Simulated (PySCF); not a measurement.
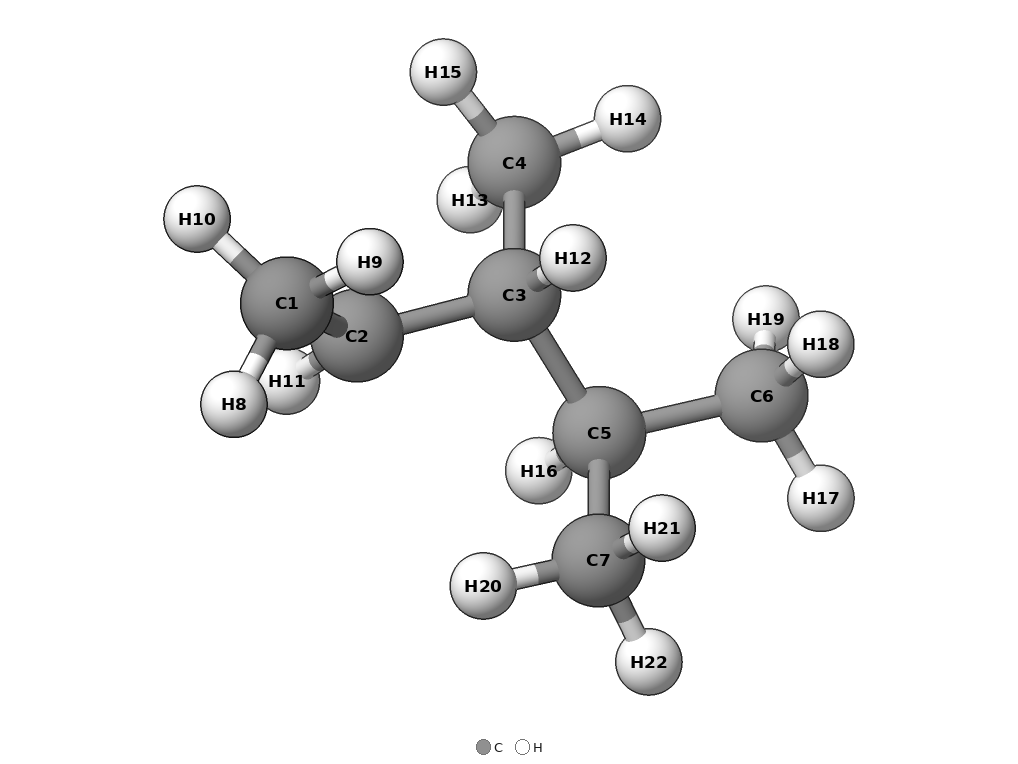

Charge 0, doublet. The computed structure is the end point of a GFN2-xTB optimisation. No frequency run is at hand to confirm it as a minimum. Computed with UKS B3LYP, pcH-1 on C H, non-relativistic (PySCF 2.14.0). Fermi-contact and spin-dipolar terms alone, no spin-orbit part.

Which nucleus has the largest dipolar (anisotropic) hyperfine coupling?

13C at C2: principal values −82.4, −81.4, 163.8 MHz.

List the isotropic and dipolar parts for the nuclei with the largest dipolar parts, one of each equivalent set.

```tsv
atom	isotope	a_iso (MHz)	dipolar part (MHz)
C2	13C	94.0	−82.4, −81.4, 163.8
H11	1H	−61.2	−38.8, −0.4, 39.2
H20	1H	1.8	−7.4, −3.9, 11.2
H8	1H	105.5	−5.2, −4.2, 9.3
H12	1H	4.4	−5.5, −3.8, 9.3
C4	13C	70.9	−4.7, −4.4, 9.1
H10	1H	128.5	−5.3, −3.5, 8.9
H9	1H	3.8	−4.8, −3.8, 8.6
```

Run time: the PySCF run behind this (22 atoms in its input) took 2.3 min of wall time on one thread of Arm Neoverse N1, with a peak memory of 1.1 GiB. The host was shared with other jobs.
